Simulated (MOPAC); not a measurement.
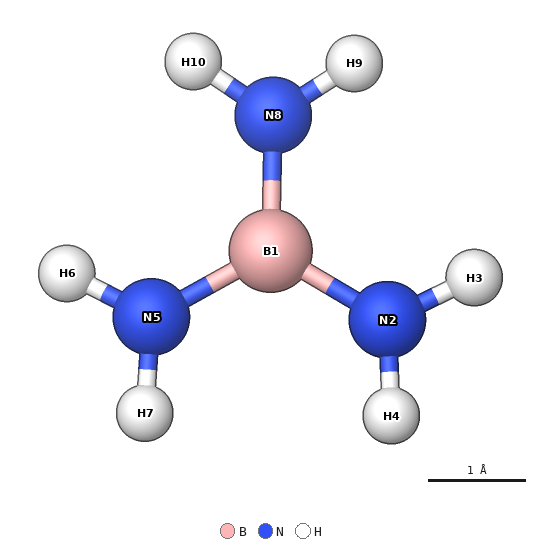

**Figure 1.** The structure as given in the input (ball-and-stick view, seen on its broad side; atoms are numbered from 1 in the order of the input).

## Property calculation of BN3H6

System: BN3H6 (B(NH2)3).
Method: MNDOD, closed shell, COSMO solvent thf (MOPAC 23.2.5).

The geometry comes from this level: GFN2-xTB.

Input (run.mop)
```
MNDOD SUPER EPS=7.43 PL LOCALIZE ENPART SINGLET 1SCF AUX(PRECISION=6) THREADS=1
B(NH2)3, MNDOD

B     -0.000610     0.000280     0.001670
N      1.414850    -0.007020    -0.042770
H      1.958840    -0.848630    -0.030900
H      1.968540     0.827940    -0.054410
N     -0.704160     1.229950    -0.013720
H     -1.699780     1.288700     0.085260
H     -0.246230     2.120950     0.020000
N     -0.713440    -1.223910     0.063900
H     -0.265610    -2.115630    -0.028310
H     -1.712390    -1.272630    -0.000720
```

Machine: 1 thread of Arm Neoverse N1, 98 GiB of memory available, shared host.

Launched with:
```bash
mopac run.mop
```

The program's output
```
MOPAC v23.2.5
MNDOD CALCULATION RESULTS

 *  MNDOD      - The MNDOD Hamiltonian to be used
 *  SINGLET    - SPIN STATE DEFINED AS A SINGLET
 *  EPS=7.43   - USE COSMO IMPLICIT SOLVATION MODEL
 *  1SCF       - DO 1 SCF AND THEN STOP
 *  THREADS=1  - MULTI-THREADING NOT USED
 *  AUX        - OUTPUT AUXILIARY INFORMATION
 *  ENPART     - ENERGY TO BE PARTITIONED INTO COMPONENTS
 *  SUPER      - PRINT SUPERDELOCALIZABILITIES
 *  LOCALIZE   - LOCALIZED ORBITALS TO BE PRINTED
 *  PL         - MONITOR CONVERGENCE IN DENSITY MATRIX
MNDOD SUPER EPS=7.43 PL LOCALIZE ENPART SINGLET 1SCF AUX(PRECISION=6) THREADS=1
 B(NH2)3, MNDOD

   ATOM   CHEMICAL          X               Y               Z
  NUMBER   SYMBOL      (ANGSTROMS)     (ANGSTROMS)     (ANGSTROMS)

     1       B         -0.00061000  *   0.00028000  *   0.00167000  *
     2       N          1.41485000  *  -0.00702000  *  -0.04277000  *
     3       H          1.95884000  *  -0.84863000  *  -0.03090000  *
     4       H          1.96854000  *   0.82794000  *  -0.05441000  *
     5       N         -0.70416000  *   1.22995000  *  -0.01372000  *
     6       H         -1.69978000  *   1.28870000  *   0.08526000  *
     7       H         -0.24623000  *   2.12095000  *   0.02000000  *
     8       N         -0.71344000  *  -1.22391000  *   0.06390000  *
     9       H         -0.26561000  *  -2.11563000  *  -0.02831000  *
    10       H         -1.71239000  *  -1.27263000  *  -0.00072000  *

          CARTESIAN COORDINATES

    NO.       ATOM           X           Y           Z

     1         B         -0.0006      0.0003      0.0017
     2         N          1.4148     -0.0070     -0.0428
     3         H          1.9588     -0.8486     -0.0309
     4         H          1.9685      0.8279     -0.0544
     5         N         -0.7042      1.2300     -0.0137
     6         H         -1.6998      1.2887      0.0853
     7         H         -0.2462      2.1210      0.0200
     8         N         -0.7134     -1.2239      0.0639
     9         H         -0.2656     -2.1156     -0.0283
    10         H         -1.7124     -1.2726     -0.0007

           Empirical Formula: H6 N3 B  =    10 atoms

      MOLECULAR POINT GROUP   :   C1

 SINGLET STATE CALCULATION

      RHF CALCULATION, NO. OF DOUBLY OCCUPIED LEVELS = 12

 ITERATION   1 PLS= 0.100E+01 0.000E+00 ENERGY     4655.469013 DELTAE 4555.4690133
 ITERATION   2 PLS= 0.121E+01 0.000E+00 ENERGY      -24.616612 DELTAE-4680.0856256
 ITERATION   3 PLS= 0.502E-01 0.000E+00 ENERGY      -46.057502 DELTAE  -21.4408898
 ITERATION   4 PLS= 0.282E-01 0.000E+00 ENERGY      -70.907251 DELTAE  -24.8497493
 ITERATION   5 PLS= 0.102E-01 0.000E+00 ENERGY      -59.437728 DELTAE   11.4695232
 ITERATION   6 PLS= 0.397E-02 0.000E+00 ENERGY      -59.501374 DELTAE   -0.0636460
 ITERATION   7 PLS= 0.161E-02 0.000E+00 ENERGY      -59.529078 DELTAE   -0.0277041
 ITERATION   8 PLS= 0.257E-03 0.000E+00 ENERGY      -59.520236 DELTAE    0.0088420
 ITERATION   9 PLS= 0.105E-03 0.000E+00 ENERGY      -59.520504 DELTAE   -0.0002677
 ITERATION  10 PLS= 0.607E-04 0.000E+00 ENERGY      -59.520731 DELTAE   -0.0002273
 ITERATION   1 PLS= 0.112E-04 0.000E+00 ENERGY      -62.609507 DELTAE -162.6095075
 ITERATION   2 PLS= 0.845E-02 0.000E+00 ENERGY      -62.773513 DELTAE   -0.1640059
 ITERATION   3 PLS= 0.299E-02 0.000E+00 ENERGY      -62.796386 DELTAE   -0.0228725
 ITERATION   4 PLS= 0.122E-02 0.000E+00 ENERGY      -62.802990 DELTAE   -0.0066040
 ITERATION   5 PLS= 0.126E-03 0.000E+00 ENERGY      -62.800603 DELTAE    0.0023869
 ITERATION   6 PLS= 0.554E-04 0.000E+00 ENERGY      -62.800611 DELTAE   -0.0000080

 -------------------------------------------------------------------------------
 MNDOD SUPER EPS=7.43 PL LOCALIZE ENPART SINGLET 1SCF AUX(PRECISION=6) THREADS=1
 B(NH2)3, MNDOD

     1SCF WAS SPECIFIED, SO BFGS WAS NOT USED
     SCF FIELD WAS ACHIEVED

                              MNDOD CALCULATION

          FINAL HEAT OF FORMATION =        -62.80062 KCAL/MOL =    -262.75778 KJ/MOL
          VAN DER WAALS AREA      =         98.92 SQUARE ANGSTROMS

          DIELECTRIC ENERGY       =         -0.15113 EV
          COSMO AREA              =         98.92 SQUARE ANGSTROMS
          COSMO VOLUME            =         80.80 CUBIC ANGSTROMS

          IONIZATION POTENTIAL    =          9.619308 EV
          HOMO LUMO ENERGIES (EV) =         -9.619  2.573
          NO. OF FILLED LEVELS    =         12
          MOLECULAR WEIGHT        =         58.8775         POINT GROUP:  C1

          MOLECULAR DIMENSIONS (Angstroms)

            Atom       Atom       Distance
            H     6    H     3     4.23877
            H    10    H     4     3.67050
            N     5    N     8     0.11383

          SCF CALCULATIONS        =          2

          WALL-CLOCK TIME         =      0.016 SECONDS
          COMPUTATION TIME        =      0.014 SECONDS

   ATOM   CHEMICAL          X               Y               Z
  NUMBER   SYMBOL      (ANGSTROMS)     (ANGSTROMS)     (ANGSTROMS)

     1       B         -0.00061000  *   0.00028000  *   0.00167000  *
     2       N          1.41485000  *  -0.00702000  *  -0.04277000  *
     3       H          1.95884000  *  -0.84863000  *  -0.03090000  *
     4       H          1.96854000  *   0.82794000  *  -0.05441000  *
     5       N         -0.70416000  *   1.22995000  *  -0.01372000  *
     6       H         -1.69978000  *   1.28870000  *   0.08526000  *
     7       H         -0.24623000  *   2.12095000  *   0.02000000  *
     8       N         -0.71344000  *  -1.22391000  *   0.06390000  *
     9       H         -0.26561000  *  -2.11563000  *  -0.02831000  *
    10       H         -1.71239000  *  -1.27263000  *  -0.00072000  *

                             CARTESIAN COORDINATES

   1    B       -0.000610000     0.000280000     0.001670000
   2    N        1.414850000    -0.007020000    -0.042770000
   3    H        1.958840000    -0.848630000    -0.030900000
   4    H        1.968540000     0.827940000    -0.054410000
   5    N       -0.704160000     1.229950000    -0.013720000
   6    H       -1.699780000     1.288700000     0.085260000
   7    H       -0.246230000     2.120950000     0.020000000
   8    N       -0.713440000    -1.223910000     0.063900000
   9    H       -0.265610000    -2.115630000    -0.028310000
  10    H       -1.712390000    -1.272630000    -0.000720000

           Empirical Formula: H6 N3 B  =    10 atoms

      MOLECULAR POINT GROUP   :   C1

                  EIGENVALUES
 -35.15135 -32.31448 -32.31124 -20.15558 -18.29044 -18.28818 -16.27363 -14.98699
 -14.97922 -12.91417  -9.63973  -9.61931   2.57255   3.88057   4.31753   4.41819
   6.26876   6.41725   6.42180   6.77697   9.16562   9.17115

           SUPERDELOCALIZABILITIES

 Mulliken electronegativity:        3.523378
 Parr & Pople absolute hardness:    6.095930
 Schuurmann MO shift alpha:        -3.523378

 Ehomo:                            -9.619308
 Elumo:                             2.572553

  a   n        Dn(r)        De(r)   q(r) - Z(r)

  B   1    -0.577133    -0.194648    -2.898121
  N   2    -0.283054    -0.479830    -5.374205
  N   5    -0.283374    -0.479534    -5.371852
  N   8    -0.283510    -0.479305    -5.370361

 Total:    -1.427071    -1.633317

  a   n        piS(r)

  B   1    -0.146764
  N   2    -0.128482
  N   5    -0.129304
  N   8    -0.129680

 Total:    -0.534231

  a   n       homo-1         homo         lumo       lumo+1

  B   1     0.111805     0.035359    30.883671    63.675368
  N   2     5.428925    61.045010    12.207095     7.849870
  N   5    31.224575    35.278953    12.204957     8.723564
  N   8    62.978734     3.588174    12.176816     9.313933

              NET ATOMIC CHARGES AND DIPOLE CONTRIBUTIONS

  ATOM NO.   TYPE          CHARGE      No. of ELECS.   s-Pop       p-Pop
    1          B           0.101880        2.8981     1.03342     1.86470
    2          N          -0.374205        5.3742     1.42499     3.94922
    3          H           0.170282        0.8297     0.82972
    4          H           0.170226        0.8298     0.82977
    5          N          -0.371852        5.3719     1.42820     3.94365
    6          H           0.169348        0.8307     0.83065
    7          H           0.168871        0.8311     0.83113
    8          N          -0.370361        5.3704     1.43163     3.93873
    9          H           0.167668        0.8323     0.83233
   10          H           0.168143        0.8319     0.83186
 DIPOLE           X         Y         Z       TOTAL
 POINT-CHG.     0.016     0.013    -0.019     0.028
 HYBRID         0.019     0.010    -0.029     0.036
 SUM            0.035     0.023    -0.048     0.064

          ATOMIC ORBITAL ELECTRON POPULATIONS

     Atom    s        px        py        pz
    1  B   1.03342   0.66692   0.66846   0.52932
    2  N   1.42499   1.07828   1.05085   1.82009
    3  H   0.82972
    4  H   0.82977
    5  N   1.42820   1.05928   1.07094   1.81343
    6  H   0.83065
    7  H   0.83113
    8  N   1.43163   1.05696   1.07121   1.81055
    9  H   0.83233
   10  H   0.83186

          NUMBER OF ITERATIONS =  11
          LOCALIZATION VALUE =   7.073846513

  NUMBER OF CENTERS  LMO ENERGY     COMPOSITION OF ORBITALS
                                    (AS PERCENT OF THE LMO)

   1    1.9329        -24.17672   N  2 61.02   B  1 38.08
   2    1.9350        -24.07248   N  5 60.88   B  1 38.23
   3    1.9368        -23.96135   N  8 60.76   B  1 38.36
   4    1.9802        -21.71096   N  2 58.05   H  4 40.98
   5    1.9803        -21.70310   N  2 58.05   H  3 40.98
   6    1.9820        -21.65755   N  5 57.98   H  6 41.03
   7    1.9819        -21.65556   N  5 57.96   H  7 41.06
   8    1.9837        -21.60988   N  8 57.89   H 10 41.10
   9    1.9838        -21.60679   N  8 57.87   H  9 41.12
  10    1.1969        -11.10682   N  8 91.01   B  1  8.54
  11    1.2021        -10.92307   N  5 90.78   B  1  8.76
  12    1.2066        -10.74005   N  2 90.59   B  1  8.95

                     LOCALIZED ORBITALS

    ROOT NO.    1           2           3           4           5           6

           -24.17672   -24.07248   -23.96135   -21.71096   -21.70310   -21.65755

  S  B   1  -0.40853     0.40992     0.41107    -0.04668    -0.04669    -0.04627
 PX  B   1  -0.46244    -0.22880    -0.23348    -0.03174    -0.03203    -0.03289
 PY  B   1   0.00202     0.40209    -0.40009     0.05645    -0.05625    -0.05509
 PZ  B   1   0.00945     0.01611    -0.00822     0.00357     0.00683     0.02070

  S  N   2  -0.54247    -0.02966    -0.02979     0.45520     0.45496     0.02395
 PX  N   2   0.56127     0.02394     0.02373     0.33587     0.33016    -0.01901
 PY  N   2  -0.00350     0.01306    -0.01348     0.51039    -0.51413    -0.00396
 PZ  N   2  -0.02938    -0.00266    -0.00007    -0.00041     0.01310    -0.00134

  S  H   3   0.04168     0.03319    -0.00309    -0.04287     0.64017    -0.01587

  S  H   4   0.04175    -0.00317     0.03336     0.64018    -0.04288    -0.00521

  S  N   5   0.02950     0.53624    -0.02982    -0.00948     0.02393     0.45146
 PX  N   5   0.00090     0.28211    -0.02354    -0.00501     0.00607    -0.60617
 PY  N   5  -0.02758    -0.48854     0.01421     0.00076    -0.01865     0.03387
 PZ  N   5   0.00426     0.05447    -0.00165    -0.00122     0.00185     0.08574

  S  H   6  -0.03298    -0.04117    -0.00290     0.00323    -0.01587     0.64057

  S  H   7   0.00325    -0.04117     0.03338     0.00753    -0.00516    -0.04251

  S  N   8   0.02947    -0.02963     0.53010     0.02372    -0.00953    -0.00965
 PX  N   8   0.00102    -0.02353     0.28288     0.00618    -0.00491     0.00182
 PY  N   8   0.02778    -0.01444     0.48812     0.01879    -0.00068    -0.00450
 PZ  N   8  -0.00511     0.00484    -0.09094    -0.00420     0.00079    -0.00110

  S  H   9   0.00316     0.03312    -0.04052    -0.00499     0.00764     0.00365

  S  H  10  -0.03293    -0.00293    -0.04063    -0.01565     0.00339     0.00780

    ROOT NO.    7           8           9          10          11          12

           -21.65556   -21.60988   -21.60679   -11.10682   -10.92307   -10.74005

  S  B   1  -0.04613    -0.04577    -0.04563     0.00113    -0.00091    -0.00012
 PX  B   1   0.06505    -0.03374     0.06365     0.00237     0.01271     0.00611
 PY  B   1   0.00063     0.05498    -0.00175    -0.00703    -0.00425     0.00199
 PZ  B   1   0.01467    -0.02504    -0.02626     0.29215     0.29569     0.29906

  S  N   2  -0.00965     0.02380    -0.00979     0.00216    -0.00082    -0.03038
 PX  N   2   0.00314    -0.01882     0.00328    -0.00179     0.00041     0.02059
 PY  N   2  -0.00391     0.00417     0.00385     0.00060     0.00023     0.01289
 PZ  N   2  -0.00244     0.00438     0.00284    -0.04737    -0.04791     0.95101

  S  H   3   0.00336    -0.00508     0.00771    -0.00147    -0.00027    -0.00094

  S  H   4   0.00757    -0.01570     0.00358    -0.00171    -0.00029    -0.00059

  S  N   5   0.45129    -0.00978     0.02360     0.00378    -0.12642     0.00210
 PX  N   5   0.28234     0.00192     0.01326    -0.00153     0.04573    -0.00316
 PY  N   5   0.54226     0.00452    -0.01471     0.00157    -0.00674     0.00226
 PZ  N   5   0.04678     0.00219     0.00535    -0.04664     0.94325    -0.04752

  S  H   6  -0.04258     0.00785    -0.00481    -0.00434    -0.00334    -0.00407

  S  H   7   0.64075     0.00372    -0.01542    -0.00438    -0.00298    -0.00335

  S  N   8   0.02357     0.44769     0.44733     0.17665    -0.00405    -0.00365
 PX  N   8   0.01319    -0.61002     0.27478     0.00616    -0.00010     0.00103
 PY  N   8   0.01484    -0.02708    -0.54279    -0.02016     0.00309     0.00289
 PZ  N   8  -0.00601    -0.07518    -0.09219     0.93724    -0.04637    -0.04678

  S  H   9  -0.01537    -0.04211     0.64127     0.00435     0.00574     0.00532

  S  H  10  -0.00479     0.64108    -0.04219     0.00447     0.00549     0.00573

          BONDING CONTRIBUTION OF EACH M.O.

  1.8229  1.8262  1.8291  1.9275  1.9277  1.9300  1.9299  1.9323  1.9325  0.5644
  0.5779  0.5893 -2.1875 -1.7629 -1.9158 -1.8967 -1.9835 -1.8653 -1.8644 -1.8705
 -1.7218 -1.7213

            For more detail of energy partitioning, add keyword 'LARGE'

                    Total contribution from hydrogen bonds:         0.000 disp.:    0.000 Tot:     0.000 kcal/mol

***  SUMMARY OF ENERGY PARTITION  ***
 ---------------------------------------
     ONE-CENTER TERMS

 ELECTRON-NUCLEAR  (ONE-ELECTRON)        -1122.8311 EV
 ELECTRON-ELECTRON (TWO-ELECTRON)          475.0103 EV

 TOTAL OF ONE-CENTER TERMS                -647.8208 EV
 ---------------------------------------
     TWO-CENTER TERMS

 RESONANCE ENERGY                         -141.7855 EV
 EXCHANGE ENERGY                           -52.7859 EV

 EXCHANGE + RESONANCE ENERGY:             -194.5714 EV

 ELECTRON-ELECTRON REPULSION              1445.8031 EV
 ELECTRON-NUCLEAR ATTRACTION             -2936.8653 EV
 NUCLEAR-NUCLEAR REPULSION                1553.2897 EV

 TOTAL ELECTROSTATIC INTERACTION            62.2275 EV

 GRAND TOTAL OF TWO-CENTER TERMS          -132.3439 EV
 ---------------------------------------
 ETOT (EONE + ETWO)                       -780.1647 EV

 *                    *
 * JOB ENDED NORMALLY *
 *                    *

 TOTAL JOB TIME:             0.02 SECONDS

 == MOPAC DONE ==
```

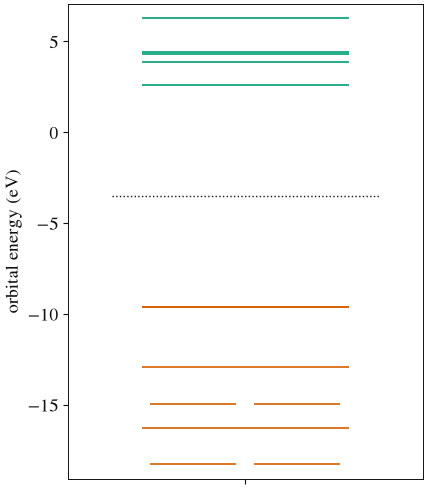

**Figure 2.** Orbital energies near the frontier; the dotted line parts filled from empty levels, and levels within 0.02 eV of each other stand side by side. Highest filled −9.62 eV, lowest empty 2.57 eV, 12.19 eV apart.

Key numbers

| quantity | value |
| --- | --- |
| outcome | converged |
| heat of formation | −62.80 kcal/mol |
| basis functions | 22 |
| HOMO | −9.62 eV |
| LUMO | 2.57 eV |
| dipole moment | 0.06 D |
| peak memory | 0.12 GiB |

MOPAC's energies along a path are heats of formation.
